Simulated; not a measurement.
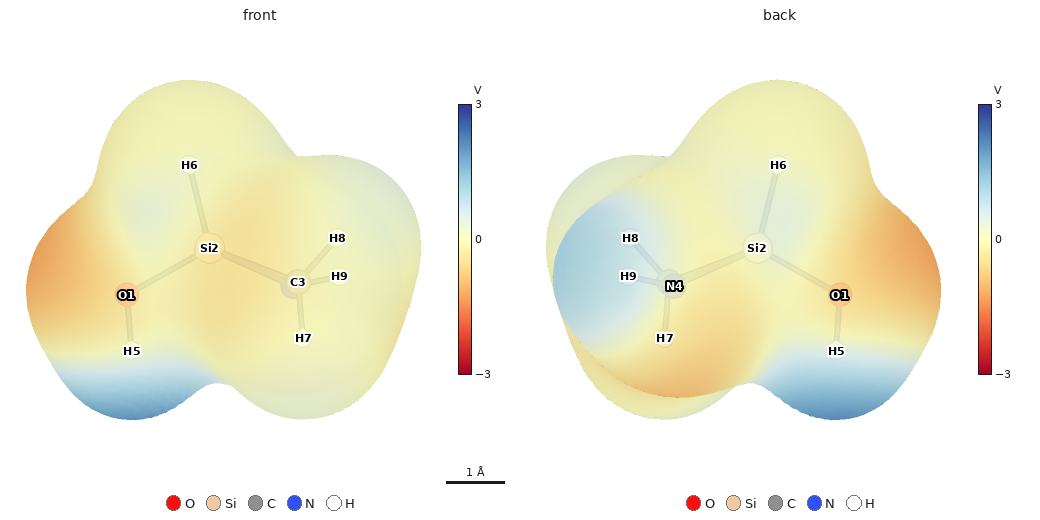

Figure. CH₅NOSi (SMILES O[SiH]1CN1). The molecular electrostatic potential painted on the density surface at 0.001 e/bohr³, seen from the front and from behind; the colour scale runs from red (negative) to blue (positive).

Method: RKS LDA/def2-SVP.

Input

```
crystal:
  periodic: [false, false, false]
  atoms:
    - { symbol: O, position_ang: [-1.7321, -0.328, 0.9065] }
    - { symbol: Si, position_ang: [-0.802, 0.2583, -0.3081] }
    - { symbol: C, position_ang: [0.9144, 0.6836, 0.0896] }
    - { symbol: "N", position_ang: [0.6425, -0.6916, -0.0232] }
    - { symbol: H, position_ang: [-1.333, -0.9436, 1.4404] }
    - { symbol: H, position_ang: [-1.1964, -0.1435, -1.6655] }
    - { symbol: H, position_ang: [1.1436, 1.066, 1.1039] }
    - { symbol: H, position_ang: [1.5769, 1.1362, -0.6949] }
    - { symbol: H, position_ang: [0.8745, -1.0839, -0.866] }
basis:
  gaussian: { orbitals: def2-SVP }
hamiltonian:
  xc: lda
relax:
  f_tol: 0.015
  max_steps: 40
output:
  orbitals: {}
```

Launched as:

```sh
dft run input.yaml --threads 1 --pin off --max-ram 2048MiB --backend cpu --events-out ev --progress --plain --runs-dir out
```

The fields are those of the relaxed geometry.

Question: Where is the surface potential most negative and most positive?

Answer: The most negative region (about −1.2 V, or −28 kcal/mol for a unit charge) lies over O1, the most positive (about +2.0 V, or +46 kcal/mol for a unit charge) over H5. O1 is a likely acceptor of a hydrogen bond.

Cost: the LDA/def2-SVP relaxation behind this (9 atoms in its input) took 20 s of wall time on one thread of Arm Neoverse V2. The host was shared with other jobs. The program was a development build.
